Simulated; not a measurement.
# Ionisation energy of honeycomb CdO monolayer

Honeycomb CdO monolayer between vacuum on both sides (PBE-D3(BJ), 18 × 18 k-points in the plane). The curve is the electrostatic potential energy of an electron, averaged over planes parallel to the surface; zero is the valence edge.

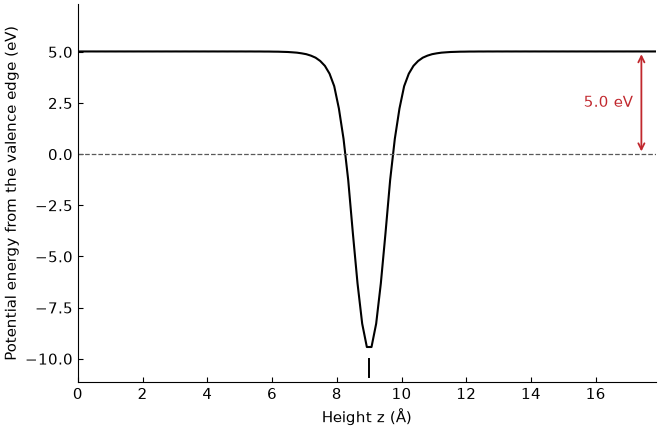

Away from the layers the potential is flat, and its height above the valence edge is the ionisation energy: 5.0 eV on both faces. The ticks at the foot mark the one atomic layers, 0.0 Å from the first to the last. Near the atoms the curve depends on how their cores are smoothed; only its flat parts count here. PBE puts the valence edge too high as a rule, so measured ionisation energies tend to be larger. The sheet is a model: the run doesn't tell whether it can be made.

Values given without a source come from calculations.

Run time: 10 s on 2 threads of Arm Neoverse V1, shared host (SCF, bands and DOS, PBE-D3(BJ), CdO, 2 atoms, k-mesh 18×18×1, cutoff 420 eV).
